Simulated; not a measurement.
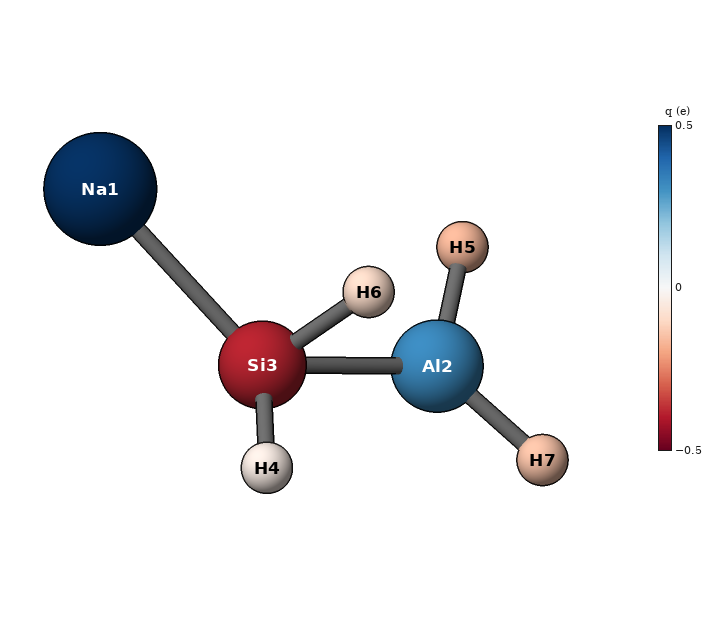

Atoms are coloured by their Mulliken charges. The computed structure is the end point of a PBE-D4/def2-SVP optimisation. No frequency run is at hand to confirm it as a minimum. Level of theory: RKS PBE-D4/def2-SVP.

Which atom carries the highest charge (most positive or least negative)?

Na1 (0.49 e).

And the lowest?

Si3 (−0.38 e).

List the Mulliken charges.

```tsv
atom	value (e)
Na1	0.49
Al2	0.32
Si3	−0.38
H4	−0.04
H5	−0.16
H6	−0.09
H7	−0.14
```

Mulliken values depend strongly on the basis set and can even reverse the polarity of a bond.

Timing: the run behind this (7 atoms in its input) took 24 s of wall time on 2 threads of Arm Neoverse V2. The host was shared, and the program was a development build.
